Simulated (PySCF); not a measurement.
```xyz
18

C     2.4281   -0.2910    0.1731
O     1.5593    0.7575    0.5246
C     0.1986    0.6415    0.3928
C    -0.4401    1.7528    1.1830
C    -0.5683   -0.2270   -0.2885
C    -0.0991   -1.3587   -1.1872
Al   -2.5509   -0.2052   -0.2839
H     3.4192    0.0382    0.4872
H     2.1754   -1.2114    0.7069
H     2.4416   -0.4784   -0.9024
H    -1.5243    1.7160    1.0636
H    -0.1816    1.6575    2.2366
H    -0.0641    2.7136    0.8361
H    -0.9957   -1.8758   -1.5604
H     0.5141   -2.0985   -0.6762
H     0.4441   -0.9878   -2.0562
H    -3.5076    0.7800    0.4471
H    -3.2573   -1.3169   -1.1077
```

Geometry: GFN2-xTB.

Computed with PySCF 2.14.0, PBE0/pcSseg-1, SCF density, gas phase, non-relativistic.

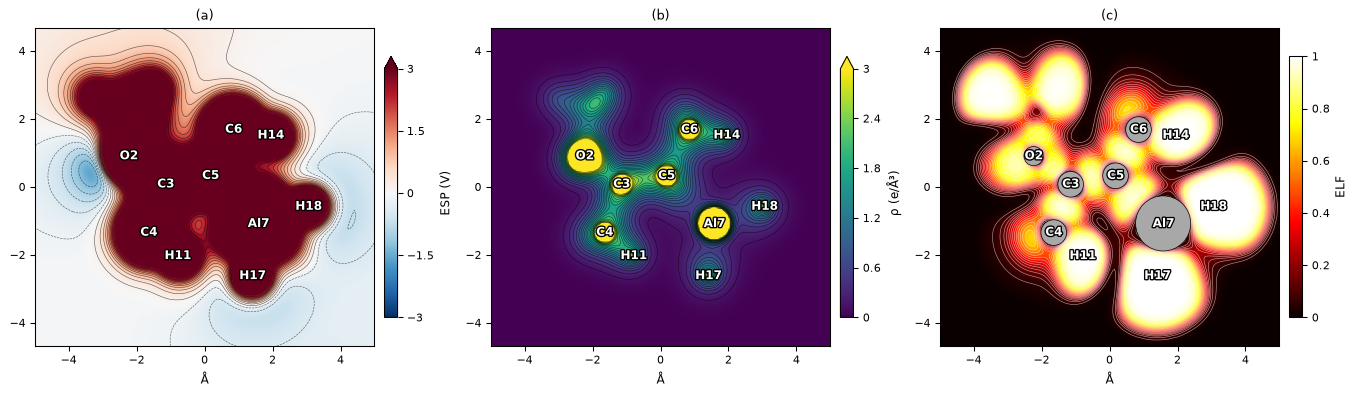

C5H11AlO (SMILES CO/C(C)=[C](\C)[AlH2]). (a) electrostatic potential; (b) total electron density; (c) electron localisation function on the plane of atoms C5, Al7 and H17. Grey discs cover the atomic cores in the ELF map.

What does the map show?

- The plane passes through O, C, Al and H nuclei.
- C–C (1.34 Å): the density is about 2.2 e/Å³ at the midpoint; the ELF peaks at about 0.90 between the atoms: a short, multiple covalent bond.
- C–O (1.37 Å): ρ at the midpoint is about 2.2 e/Å³, with its minimum of 1.9 e/Å³ about 0.5 Å from C; the ELF peaks at about 0.90 between the atoms: a shared but strongly polarised pair.
- C–Al (1.98 Å): the density is about 0.68 e/Å³ at the midpoint; the ELF peaks at about 0.95 between the atoms, as expected for a shared but strongly polarised pair.
- C–H (1.09 Å): ρ at the midpoint is about 2 e/Å³; the ELF climbs to about 1 towards the hydrogen, as it does in any bond to H; an ordinary covalent bond to hydrogen.
- C–C (1.51 Å): ρ at the midpoint is about 1.7 e/Å³; the ELF peaks at about 0.95 between the atoms (a shared electron pair).
- The ELF also peaks beside O2, away from the bonds: lone-pair regions.
- Outside the dense part of the molecule the potential is most negative (−1.6 V) near O2.

Timing: the PBE0/pcSseg-1 NMR shielding run behind this (18 atoms in its input) took 1.7 min of wall time on one thread of Intel Xeon at 2.5 GHz, with a peak memory of 0.82 GiB. The host was shared with other jobs, which can slow a run.
